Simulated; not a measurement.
**GaH3···NH3: density, localisation and related maps**

Input

```
crystal:
  periodic: [false, false, false]
  atoms:
    - { symbol: Ga, position_ang: [0.0, 0.0, 0.0] }
    - { symbol: "N", position_ang: [0.0, 0.0, 2.28] }
    - { symbol: H, position_ang: [-0.877, -0.2713, 2.81] }
    - { symbol: H, position_ang: [0.877, 0.2713, 2.81] }
    - { symbol: H, position_ang: [1.3596, 0.0, -0.785] }
    - { symbol: H, position_ang: [-1.3596, 0.0, -0.785] }
    - { symbol: H, position_ang: [-0.2339, 1.7591, 0.5897] }
    - { symbol: H, position_ang: [-0.1834, 1.3794, 1.5756] }
basis:
  gaussian: { orbitals: def2-SVP }
hamiltonian:
  xc: pbe
relax:
  f_tol: 0.15
  max_steps: 25
  restrain:
    - { distance: [0, 6], at: 1.57, k: 30.0 }
    - { distance: [7, 1], at: 1.06, k: 30.0 }
    - { distance: [0, 1], at: 3.13, k: 30.0 }
    - { distance: [7, 6], at: 1.86, k: 30.0 }
output:
  orbitals: {}
```

Command:

```sh
dft run input.yaml --threads 1 --pin off --max-ram 2048MiB --backend cpu --events-out ev --progress --plain --runs-dir out
```

The fields are those of the run's last geometry, not of the input's.

Not at a stationary point (largest force 0.8 eV/Å).

These are results of RKS PBE/def2-SVP, not measurements.

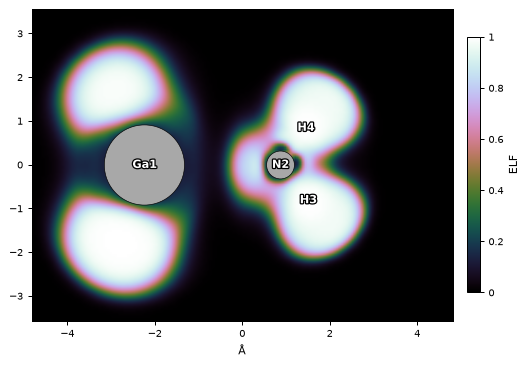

Figure 1. Electron localisation function on the plane of atoms H3, N2 and H4. Grey discs cover the atomic cores.

Interpret the plot.

- Atoms in the plane: Ga, N and H.
- N–H (1.03 Å): the ELF climbs to about 1 towards the hydrogen, as it does in any bond to H (a covalent bond by its length).

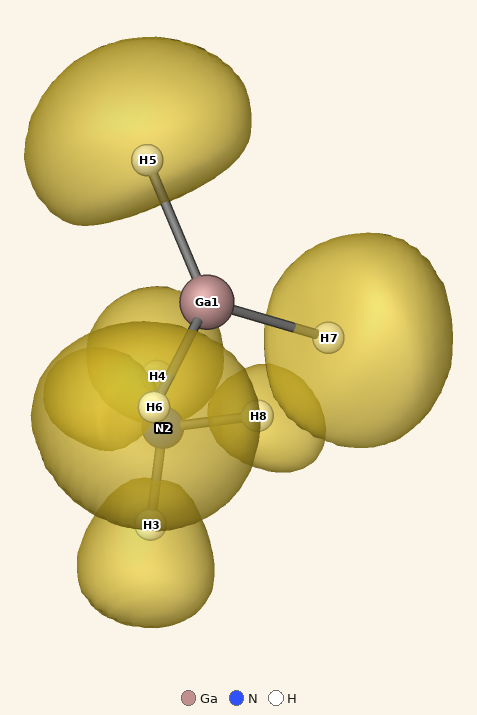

Figure 2. Isosurface of the ELF at 0.9 (yellow), seen at an oblique angle. Only the valence region is drawn (cores and ρ < 0.01 e/Å³ removed).

Identify the bonds, lone pairs and shells in this picture.

The ELF exceeds this value in six regions around hydrogen nuclei and one lobe on N, pointing away from the bonds (lone pairs). Along the contacts the grid gives the following. Ga1···H8 (2.74 Å): the ELF dips to about 0.05 between them.

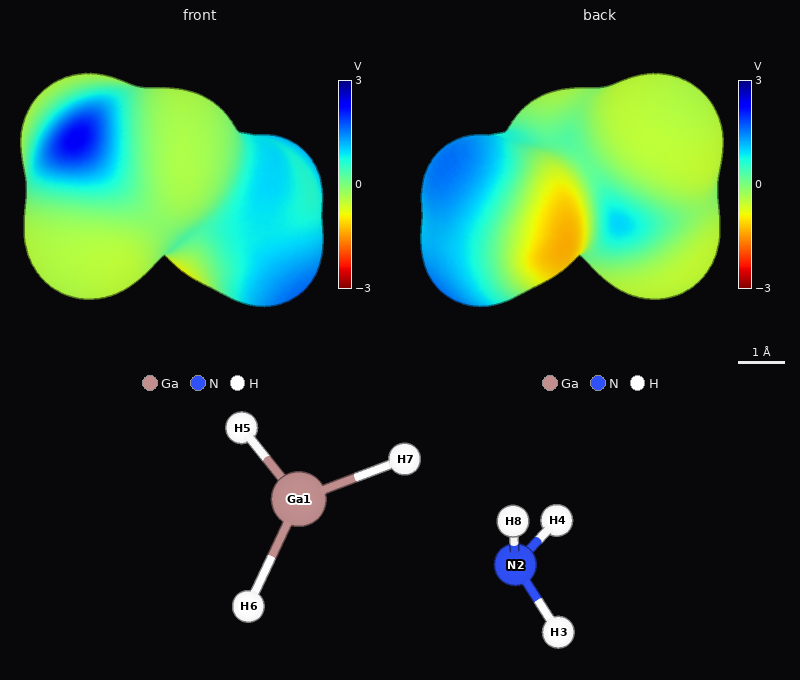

Figure 3. The molecular electrostatic potential painted on the density surface at 0.002 e/bohr³, seen from the front and from behind; the colour scale runs from red (negative) to blue (positive). The bare structure is drawn below in the same view.

Which sites attract a positive test charge, and which a negative one?

A positive charge is drawn to the negative regions and a negative charge to the positive ones. The most negative region (about −1.3 V) lies over N2, the most positive (about +2.1 V) over Ga1. N2 is a likely acceptor of a hydrogen bond.

Run time: the PBE/def2-SVP relaxation behind this (8 atoms in its input) needed 15 s (wall time) on one thread of Arm Neoverse V2, with a peak memory of 0.13 GiB. The host was shared, and the program was a development build.
